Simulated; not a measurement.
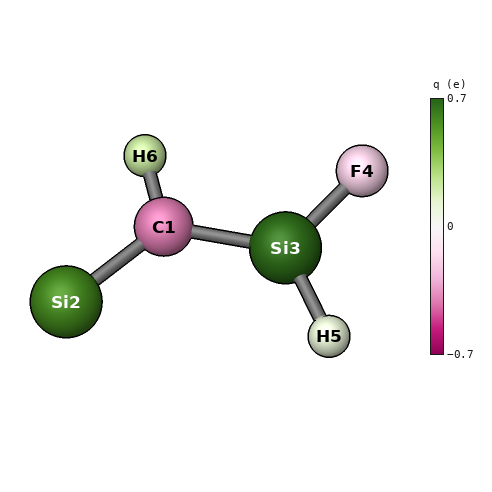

Atoms are coloured by their Mulliken charges. State: charge +1, singlet. Computed geometry: PBE0-D4/def2-TZVP optimisation. No frequency run is at hand to confirm it as a minimum. Level of theory: RKS PBE0-D4/def2-TZVP.

Which atom carries the highest charge (most positive or least negative)?

Answer. Si3 (0.67 e).

And the lowest?

Answer. C1 (−0.40 e).

Give the Mulliken charges atom by atom.

| atom | value (e) |
| --- | --- |
| C1 | −0.40 |
| Si2 | 0.59 |
| Si3 | 0.67 |
| F4 | −0.18 |
| H5 | 0.11 |
| H6 | 0.23 |

Mulliken values depend strongly on the basis set and can even reverse the polarity of a bond.

Run time: the PBE0-D4/def2-TZVP run behind this (6 atoms in its input) took 25 s (wall time) on 2 threads of Arm Neoverse V2. The host was shared, so the time is rough. The program was a development build.
